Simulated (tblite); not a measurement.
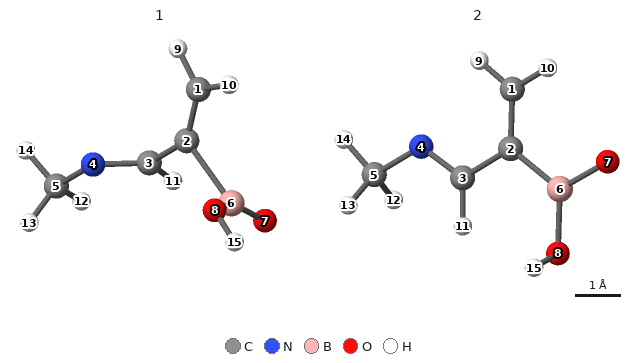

Two geometries of C₄H₇BNO₂ (multiplicity 2), drawn at one scale. One is the start of a relaxation, the other its converged end. Style: ball-and-stick. Shown from a free direction.

Level of theory: GFN2-xTB geometry optimisation, gas phase (tblite). 

> Which geometry has the lower energy?

Structure 1 is the relaxed one. Over 155 geometry steps the energy falls by 37.9 kcal/mol. O7 moves most after the best rigid fit: 2.37 Å. Largest moves by element: O 2.37 Å, H 1.67 Å, N 0.56 Å, C 0.51 Å, B 0.45 Å. Among the contacts that change: C2–B6 1.579 → 1.825 Å, B6–O7 1.460 → 1.238 Å, B6–O8 1.454 → 1.348 Å, C2–C3 1.497 → 1.424 Å. Among the angles between lasting bonds that change: O7–B6–O8 119.9° → 146.0°, C1–C2–C3 120.5° → 137.5°, C2–B6–O8 120.1° → 104.6°. Groups turn about C2–B6 by about 115°, B6–O8 by about 90°, C2–C3 by about 65°. Cost: 0.77 s on 1 thread of Arm Neoverse V2, with other jobs on the host.
